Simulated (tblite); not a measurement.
**Run report: C7H16FNSi, geometry relaxation**

System: C7H16FNSi.
Method: GFN2-xTB geometry optimisation, gas phase (tblite 0.8.0).

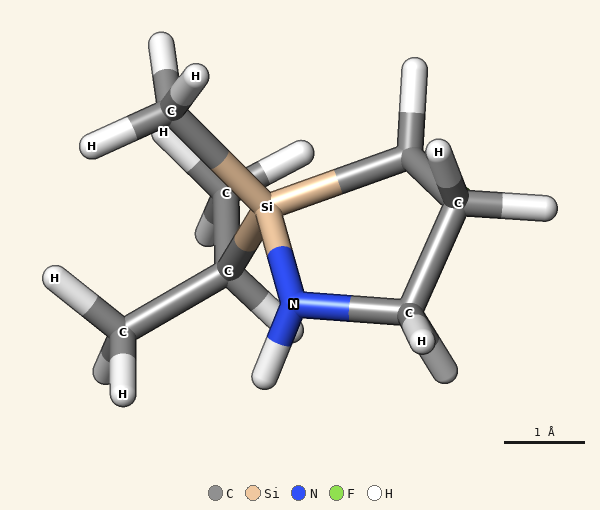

Figure 1. The input geometry (stick view, seen at a tilt).

Input file:
```
{"job": {"kind": "relax", "xc": "GFN2-xTB", "basis": "xTB"}, "charge": 0, "multiplicity": 1}
C     -2.184000    -0.365100    -1.379200
C     -1.529400    -0.335600    -0.006100
C     -2.446100     0.347800     1.012500
Si     0.228500     0.406800    -0.040300
C      0.280500     2.184100    -0.477300
N      1.053100     0.105400     1.474400
C      2.106500    -0.926800     1.334200
C      2.657000    -0.837400    -0.097800
C      1.452500    -0.669500    -1.044500
F      0.871700    -1.886400    -1.252200
H     -3.171800    -0.858800    -1.329400
H     -2.353900     0.647600    -1.764700
H     -1.589700    -0.907600    -2.097800
H     -1.404000    -1.383100     0.324700
H     -2.628800     1.410200     0.747300
H     -2.043800     0.325500     2.035400
H     -3.429000    -0.144700     1.043100
H     -0.131000     2.346400    -1.485100
H     -0.299800     2.795500     0.222900
H      1.312500     2.569600    -0.476200
H      0.401800    -0.162100     2.213300
H      2.900400    -0.771000     2.074500
H      1.677600    -1.915400     1.522600
H      3.215500    -1.748300    -0.355500
H      3.320500     0.029700    -0.180800
H      1.712200    -0.234200    -2.004600
```

The first line tells a small driver script what to run in tblite; the rest is the geometry in Å.

Machine: 1 CPU thread, shared host.

Run as:
```bash
OMP_NUM_THREADS=1 python <driver script> task.json out
```

The program's output:
```
step      E/eV     max force
  0    -885.25671    1.937
  1    -885.35988    0.461
  2    -885.38096    0.472
  3    -885.40994    0.481
  4    -885.43188    0.436
  5    -885.45618    0.398
  6    -885.46954    0.302
  7    -885.47728    0.181
  8    -885.48205    0.175
  9    -885.48598    0.179
 10    -885.48953    0.174
 11    -885.49304    0.158
 12    -885.49708    0.177
 13    -885.50185    0.146
 14    -885.50642    0.131
 15    -885.50967    0.111
 16    -885.51197    0.111
 17    -885.51385    0.106
 18    -885.51525    0.173
 19    -885.51665    0.119
 20    -885.51797    0.086
 21    -885.51943    0.078
 22    -885.52061    0.069
 23    -885.52169    0.071
 24    -885.52243    0.073
 25    -885.52316    0.065
 26    -885.52386    0.054
 27    -885.52441    0.037
 28    -885.52476    0.030
 29    -885.52502    0.036
 30    -885.52530    0.039
 31    -885.52560    0.038
 32    -885.52587    0.027
 33    -885.52609    0.029
 34    -885.52629    0.028
 35    -885.52650    0.034
 36    -885.52669    0.026
 37    -885.52686    0.031
 38    -885.52704    0.035
 39    -885.52726    0.037
 40    -885.52753    0.039
 41    -885.52779    0.034
 42    -885.52802    0.032
 43    -885.52822    0.030
 44    -885.52839    0.036
 45    -885.52854    0.025
 46    -885.52867    0.023
 47    -885.52880    0.031
 48    -885.52896    0.051
 49    -885.52916    0.055
 50    -885.52935    0.036
 51    -885.52948    0.027
 52    -885.52957    0.024
 53    -885.52967    0.038
 54    -885.52980    0.040
 55    -885.52992    0.025
 56    -885.52999    0.014
 57    -885.53002    0.014
 58    -885.53005    0.013
 59    -885.53008    0.012
 60    -885.53012    0.015
 61    -885.53015    0.016
 62    -885.53019    0.016
 63    -885.53021    0.011
 64    -885.53023    0.009
```

Trajectory as extended XYZ (Å, eV, eV/Å), 4 of the 65 frames kept, from step=0 to step=64:
```
26
Properties=species:S:1:pos:R:3:forces:R:3 step=0 energy=-885.25671
C    -2.1840   -0.3651   -1.3792   -0.8290   0.1540  -0.0900
C    -1.5294   -0.3356   -0.0061   -0.0770  -0.3320   0.2390
C    -2.4461    0.3478    1.0125   -0.3290   0.4750   0.0970
Si    0.2285    0.4068   -0.0403    0.0050  -1.2050   0.8800
C     0.2805    2.1841   -0.4773    0.2000   1.8280  -0.6080
N     1.0531    0.1054    1.4744   -0.0980  -0.6330   0.1140
C     2.1065   -0.9268    1.3342   -0.2920   0.3390  -0.1300
C     2.6570   -0.8374   -0.0978   -0.2410  -0.1300  -0.1030
C     1.4525   -0.6695   -1.0445    0.4020   0.8080   0.7220
F     0.8717   -1.8864   -1.2522   -0.1250  -0.7790  -0.4090
H    -3.1718   -0.8588   -1.3294    0.3870   0.1890   0.0250
H    -2.3539    0.6476   -1.7647    0.1020  -0.1990   0.1460
H    -1.5897   -0.9076   -2.0978    0.2190  -0.1120  -0.0890
H    -1.4040   -1.3831    0.3247   -0.1520   0.1840  -0.1120
H    -2.6288    1.4102    0.7473    0.2090  -0.6270   0.0980
H    -2.0438    0.3255    2.0354    0.0110  -0.0040  -0.4210
H    -3.4290   -0.1447    1.0431    0.3010   0.0880  -0.0680
H    -0.1310    2.3464   -1.4851    0.1610   0.0530   0.4270
H    -0.2998    2.7955    0.2229    0.2010  -0.1910  -0.2640
H     1.3125    2.5696   -0.4762   -0.4700  -0.0760  -0.0080
H     0.4018   -0.1621    2.2133    0.5110   0.2770   0.0090
H     2.9004   -0.7710    2.0745   -0.1060   0.1570  -0.0850
H     1.6776   -1.9154    1.5226    0.0550  -0.0900  -0.1480
H     3.2155   -1.7483   -0.3555   -0.0950   0.2490   0.0870
H     3.3205    0.0297   -0.1808   -0.2130  -0.1390  -0.0520
H     1.7122   -0.2342   -2.0046    0.2640  -0.2840  -0.2550
26
Properties=species:S:1:pos:R:3:forces:R:3 step=21 energy=-885.51943
C    -2.2212   -0.3612   -1.4036   -0.0080   0.0100  -0.0180
C    -1.5785   -0.3808   -0.0193    0.0450  -0.0120  -0.0200
C    -2.4635    0.3462    0.9887    0.0070   0.0120   0.0000
Si    0.1894    0.3513    0.0079    0.0270   0.0020  -0.0220
C     0.2743    2.1964   -0.4662   -0.0060  -0.0090   0.0050
N     1.0426    0.0156    1.4697   -0.0210   0.0430   0.0570
C     2.1033   -0.9663    1.3389    0.0060   0.0320  -0.0090
C     2.6290   -0.8406   -0.0871   -0.0180   0.0040  -0.0670
C     1.4401   -0.6850   -1.0240   -0.0570   0.0530  -0.0060
F     0.9025   -1.9343   -1.3274    0.0690   0.0060   0.0280
H    -3.2027   -0.8326   -1.3755   -0.0050   0.0120   0.0060
H    -2.3454    0.6602   -1.7557    0.0010   0.0170   0.0000
H    -1.6059   -0.9007   -2.1182    0.0090  -0.0070  -0.0020
H    -1.5039   -1.4283    0.2928   -0.0430  -0.0200   0.0010
H    -2.5893    1.3863    0.6995   -0.0280   0.0190  -0.0200
H    -2.0169    0.3272    1.9792   -0.0110  -0.0170   0.0360
H    -3.4473   -0.1159    1.0458   -0.0180   0.0040  -0.0090
H    -0.1305    2.3688   -1.4596    0.0060  -0.0210   0.0360
H    -0.2985    2.8033    0.2278    0.0160  -0.0290  -0.0050
H     1.2972    2.5637   -0.4585   -0.0420  -0.0140   0.0110
H     0.6500    0.0857    2.3948    0.0600  -0.0150  -0.0440
H     2.8946   -0.7535    2.0621    0.0380  -0.0100   0.0400
H     1.7413   -1.9870    1.5166   -0.0360   0.0070  -0.0090
H     3.2423   -1.6961   -0.3669    0.0110  -0.0500   0.0250
H     3.2301    0.0652   -0.1633   -0.0080   0.0110  -0.0230
H     1.7462   -0.2652   -1.9852    0.0050  -0.0280   0.0090
26
Properties=species:S:1:pos:R:3:forces:R:3 step=43 energy=-885.52822
C    -2.2086   -0.3404   -1.4074    0.0070   0.0030  -0.0140
C    -1.5842   -0.3909   -0.0143   -0.0150   0.0010  -0.0090
C    -2.4821    0.3463    0.9768    0.0060   0.0020   0.0030
Si    0.1915    0.3304    0.0187   -0.0220  -0.0200   0.0050
C     0.2455    2.1746   -0.4474    0.0030  -0.0060   0.0070
N     1.0881    0.0508    1.4669   -0.0020   0.0060   0.0060
C     2.1267   -0.9544    1.3328    0.0040   0.0060   0.0070
C     2.6436   -0.8418   -0.0982   -0.0090  -0.0090   0.0160
C     1.4399   -0.7048   -1.0186    0.0020  -0.0070   0.0010
F     0.9215   -1.9688   -1.2912   -0.0060   0.0070  -0.0010
H    -3.2055   -0.7792   -1.3961    0.0100  -0.0040   0.0050
H    -2.2978    0.6891   -1.7466    0.0060   0.0040  -0.0190
H    -1.6003   -0.8910   -2.1192    0.0010  -0.0040  -0.0170
H    -1.5439   -1.4427    0.2902    0.0130   0.0050  -0.0040
H    -2.5913    1.3874    0.6825    0.0040   0.0090   0.0160
H    -2.0642    0.3169    1.9800   -0.0040   0.0050   0.0110
H    -3.4745   -0.1021    1.0056    0.0120  -0.0030  -0.0030
H    -0.1685    2.3519   -1.4341   -0.0100  -0.0090  -0.0060
H    -0.3286    2.7632    0.2592   -0.0120   0.0050   0.0090
H     1.2618    2.5542   -0.4400    0.0140   0.0180  -0.0050
H     0.7230    0.1447    2.3994    0.0040  -0.0080   0.0140
H     2.9257   -0.7632    2.0551    0.0010  -0.0040   0.0010
H     1.7361   -1.9659    1.5080    0.0190   0.0140  -0.0010
H     3.2526   -1.7060   -0.3662   -0.0040   0.0130  -0.0070
H     3.2430    0.0642   -0.1917   -0.0150  -0.0220  -0.0080
H     1.7296   -0.3000   -1.9907   -0.0090  -0.0050  -0.0070
26
Properties=species:S:1:pos:R:3:forces:R:3 step=64 energy=-885.53023
C    -2.1892   -0.3283   -1.4200    0.0010   0.0020   0.0020
C    -1.5830   -0.3867   -0.0181   -0.0010   0.0010   0.0000
C    -2.4849    0.3470    0.9721   -0.0010  -0.0010  -0.0010
Si    0.1932    0.3293    0.0333   -0.0040  -0.0020  -0.0030
C     0.2272    2.1741   -0.4358    0.0030  -0.0020   0.0010
N     1.1002    0.0510    1.4754   -0.0050   0.0040  -0.0010
C     2.1444   -0.9478    1.3353   -0.0030   0.0030   0.0020
C     2.6395   -0.8502   -0.1042    0.0000  -0.0010  -0.0030
C     1.4248   -0.7186   -1.0099   -0.0030   0.0020   0.0000
F     0.8947   -1.9826   -1.2596    0.0010  -0.0010   0.0000
H    -3.1922   -0.7529   -1.4184    0.0070   0.0000  -0.0030
H    -2.2583    0.7005   -1.7666   -0.0010   0.0000   0.0040
H    -1.5807   -0.8908   -2.1231   -0.0030   0.0010   0.0020
H    -1.5489   -1.4406    0.2792    0.0030   0.0040   0.0010
H    -2.5786    1.3948    0.6959    0.0020  -0.0040  -0.0010
H    -2.0797    0.2967    1.9800   -0.0040   0.0000  -0.0020
H    -3.4820   -0.0910    0.9816    0.0000   0.0010   0.0000
H    -0.2014    2.3399   -1.4187    0.0020  -0.0020   0.0040
H    -0.3505    2.7562    0.2741    0.0050  -0.0040   0.0010
H     1.2367    2.5724   -0.4420    0.0000  -0.0030   0.0020
H     0.7453    0.1451    2.4119   -0.0010   0.0010   0.0020
H     2.9536   -0.7440    2.0426    0.0020   0.0080   0.0030
H     1.7650   -1.9595    1.5292    0.0000  -0.0040  -0.0010
H     3.2439   -1.7166   -0.3732    0.0020  -0.0050  -0.0030
H     3.2384    0.0532   -0.2162   -0.0010   0.0020  -0.0060
H     1.7016   -0.3281   -1.9915    0.0010   0.0000   0.0000
```

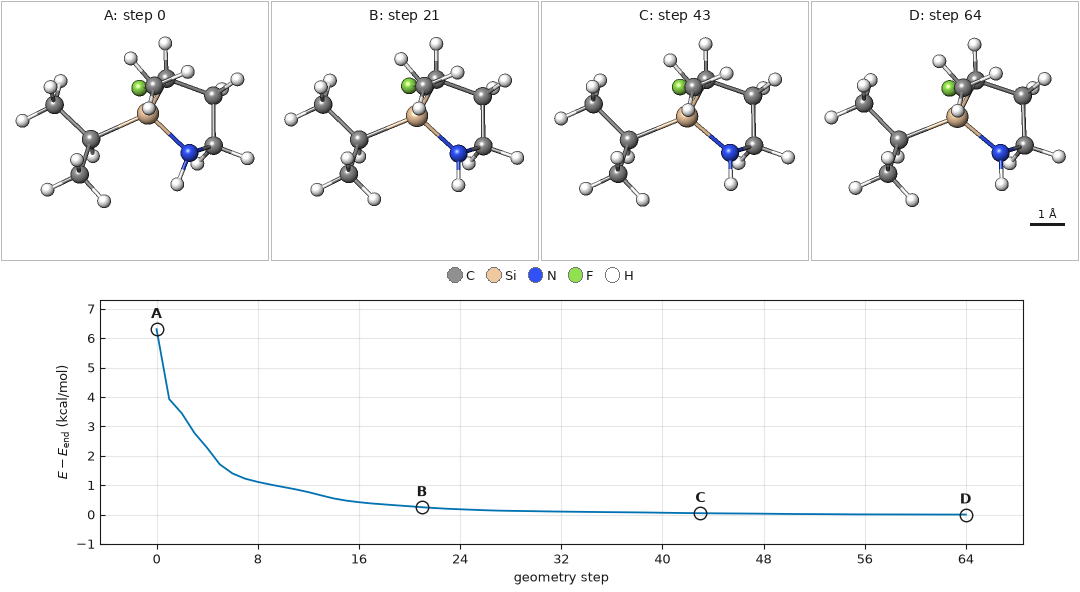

Figure 2. Frames of the relaxation (ball-and-stick view, seen at a tilt) above the curves, on which the letters mark them (steps are counted from 0).

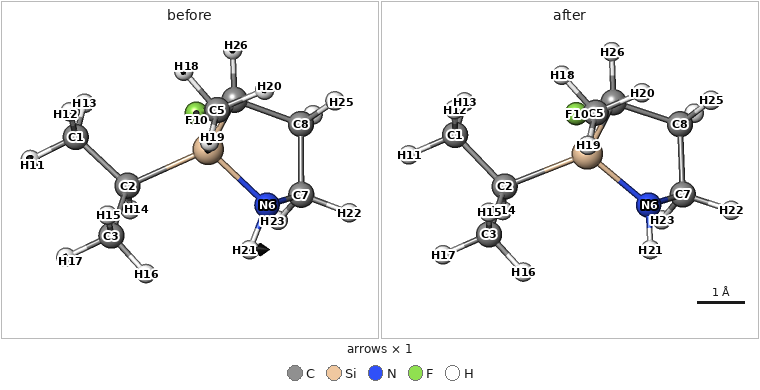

Figure 3. Before (left) and after (right) the relaxation, at one scale (ball-and-stick view, seen at a tilt). The black arrows give the displacements, at true length. The energy falls by 6.31 kcal/mol in 64 geometry steps. The largest force component goes from 1.8 to 0.008 eV/Å. H21 moves most after the best rigid fit: 0.50 Å. Largest moves by element: H 0.50 Å, Si 0.11 Å, F 0.10 Å, C 0.07 Å, N 0.07 Å. Among the contacts that change: Si4–C5 1.831 → 1.904 Å, N6–C7 1.481 → 1.452 Å, C9–F10 1.364 → 1.393 Å, Si4–N6 1.751 → 1.726 Å. Among the angles that change: Si4–N6–H21 111.8° → 125.3°, C2–Si4–N6 110.6° → 116.7°, C7–N6–H21 109.9° → 114.1°. (Atoms are counted from 1 in the order of the input.)

Results in brief:

| quantity | value |
| --- | --- |
| outcome | converged |
| total energy | −885.5302 eV |
| wall time | 1.2 s |
| peak memory | 0.18 GiB |

Hardware: one thread of Arm Neoverse N1. The machine was shared with other jobs.
